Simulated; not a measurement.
```xyz
13

Hf   -0.6968    0.5948    0.9226
O    -1.0720   -0.9245   -0.5842
C     0.3258   -1.0927   -1.0111
C     0.6355    0.3962   -1.1534
H    -0.8059    0.1726   -1.0796
Cl   -2.9491    0.6802    1.5860
Cl   -0.0651    2.8670    1.1262
O     0.4001   -0.3727    2.1334
H     0.9002   -1.6203   -0.2468
H     0.3394   -1.6635   -1.9406
H     0.7569    0.7471   -2.1760
H     1.4669    0.8010   -0.5650
H     0.7639   -0.5851    2.9886
```

A transition-state structure; geometry: PBE0-D4/def2-TZVP; core potentials replace the inner electrons of Hf.

Computed with RKS PBE0-D4/def2-TZVPP.

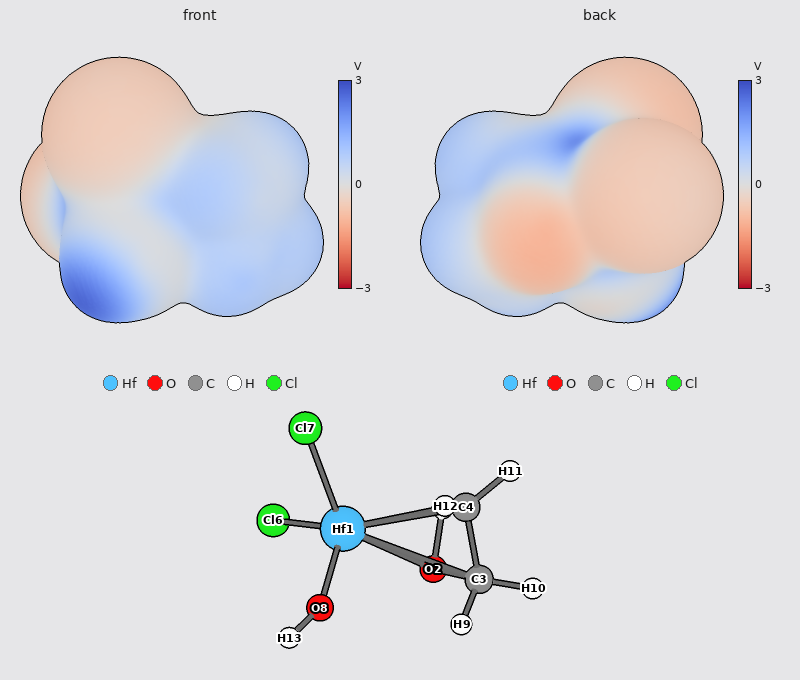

C$_{2}$H$_{6}$Cl$_{2}$HfO$_{2}$. The electrostatic potential painted on the density surface at 0.001 e/bohr³, seen from the front and from behind; red is negative and blue positive. The bare structure is drawn below in the same view.

Question: Where is the surface potential most negative and most positive?

Answer: The most negative region (about −1.0 V) lies over O2, the most positive (about +2.5 V) over H13. O2 is a likely acceptor of a hydrogen bond.

The PBE0-D4/def2-TZVPP run behind this (13 atoms in its input) took 5.5 s of wall time on one NVIDIA H100 GPU, with 2 threads of AMD EPYC 7R13. The host and GPU were shared with other jobs. The program was a development build.
